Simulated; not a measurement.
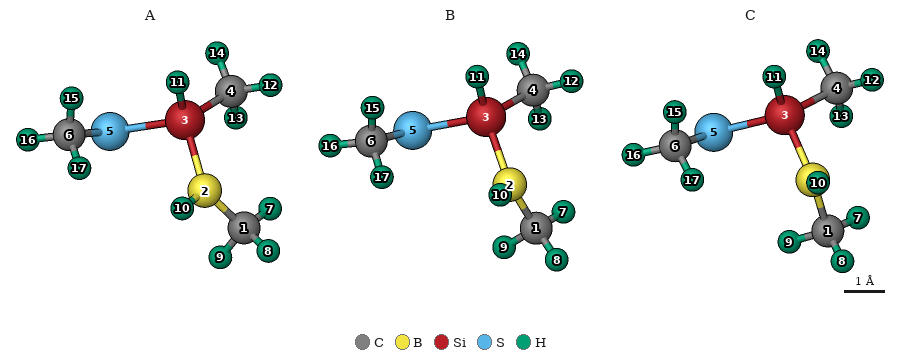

3 geometries from one relaxation of C₃H₁₁BSSi, in shuffled order. A ball-and-stick model, seen at a tilt.

The run prepares an end point of a later path (hydrogen shift) calculation, from a guessed geometry.

These are results of UKS r2SCAN/STO-3G, not measurements. Settings: collinear spin; force threshold 0.02 eV/Å; at most 50 steps.

Put them in the order of the run, from the start to the converged end.

C, B, A. They are steps 0, 10, 21, at +62.5 kJ/mol, +3.54 kJ/mol relative to the last. H10 moves most after the best rigid fit: 1.18 Å. Largest moves by element: H 1.18 Å, C 0.42 Å, B 0.36 Å, S 0.16 Å, Si 0.14 Å. Among the contacts that change: C4–H14 1.170 → 1.096 Å, C4–H13 1.149 → 1.096 Å, C1–B2 1.613 → 1.566 Å, C4–H12 1.051 → 1.096 Å. Among the angles between lasting bonds that change: B2–C1–H7 106.5° → 115.6°, H8–C1–H9 113.7° → 105.3°, H12–C4–H13 114.7° → 107.5°. Groups turn about B2–Si3 by about 45°, C1–B2 by about 40°. After 21 geometry steps the energy has fallen by 62.5 kJ/mol. Largest force component: 5.8 eV/Å at the start, 0.016 eV/Å at the end. The run took about 5 core-minutes on a shared host.

Limits of the set-up: STO-3G is a minimal basis, so the numbers are rough.
